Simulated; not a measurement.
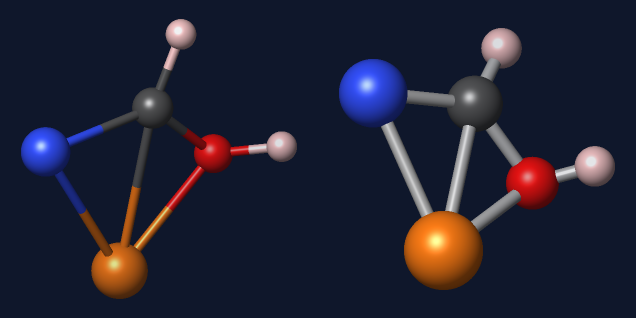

The same structure drawn twice, from different directions. Colours: magnesium orange, oxygen red, carbon dark grey, silicon blue, hydrogen pink.

Question: Give the formula.

Answer: CH₂MgOSi, 6 atoms: 1 carbon, 2 hydrogen, 1 magnesium, 1 oxygen and 1 silicon.

Question: Give the symmetry (Schoenflies symbol).

Answer: C1.

More results for the same structure follow; atom numbers are the same in all pictures, views and colours differ. The computed structure is the end point of a PBE0-D4/def2-TZVP optimisation. No frequency run is at hand to confirm it as a minimum.

### Geometry

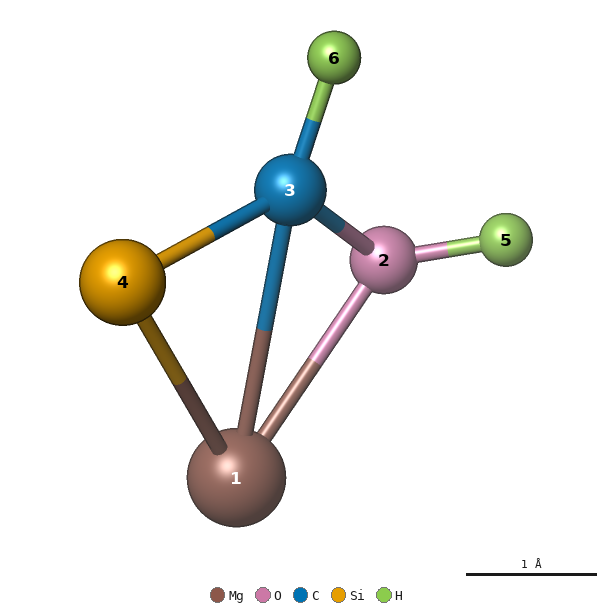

Atoms carry their numbers in the input. No frequency run is at hand to confirm it as a minimum.

List the bonds and their lengths.

```csv
bond,length (Å)
Mg1–O2,2.051
Mg1–C3,2.439
Mg1–Si4,2.552
O2–C3,1.468
O2–H5,0.964
C3–Si4,1.765
C3–H6,1.092
```

### Charges

The questions are on Mulliken charges. No frequency run is at hand to confirm it as a minimum. Method: RKS PBE0-D4/def2-TZVP.

Give the Mulliken charges atom by atom.

| atom | value (e) |
| --- | --- |
| Mg1 | 0.39 |
| O2 | −0.44 |
| C3 | −0.20 |
| Si4 | −0.21 |
| H5 | 0.33 |
| H6 | 0.13 |

### Electronic properties

No frequency run is at hand to confirm it as a minimum. Level of theory: RKS PBE0-D4/def2-TZVPP.

Question: Estimate the HOMO energy (Kohn–Sham orbital).

Answer: −5.38 eV.

Question: Estimate the HOMO–LUMO gap.

Answer: 3.19 eV.

### Dipole moment

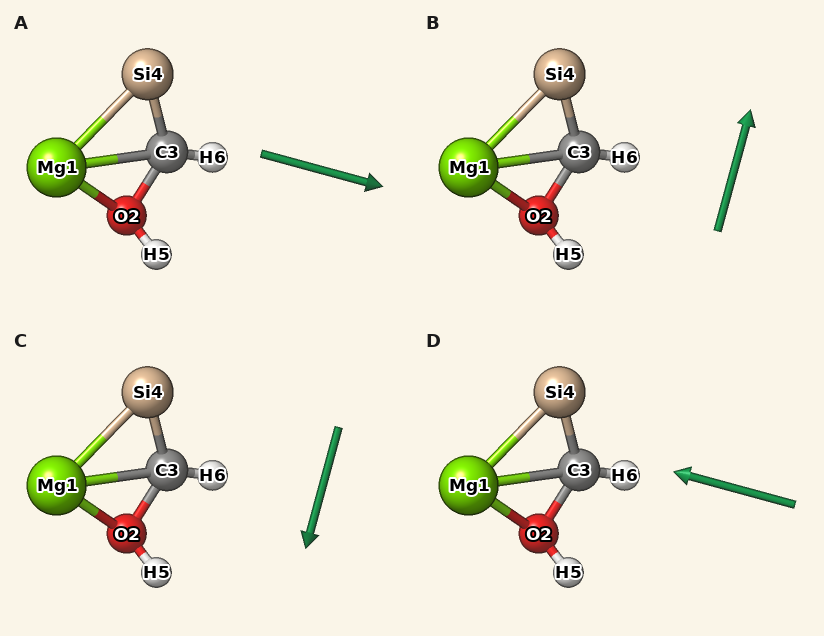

The same molecule four times, each with an arrow. No frequency run is at hand to confirm it as a minimum. Properties computed with RKS PBE0-D4/def2-TZVP.

Question: Which arrow points along the dipole moment, from the negative to the positive end?

Answer: C. The dipole moment is 4.40 D; it points from the side of Si4 to the side of H5 (the outermost atoms at the two ends).

Mulliken values depend strongly on the basis set and can even reverse the polarity of a bond.

Wall time of the runs with 6 atoms in the input: PBE0-D4/def2-TZVPP, 2.5 s; PBE0-D4/def2-TZVP, 29 s. They ran on 2 threads of Arm Neoverse V2. Launch command: `dft run in.yaml --threads 2 --pin off --events-out ev --progress --plain --max-ram 4352MiB`. Each time covers all that its run computed. The hosts were shared, and the program was a development build.
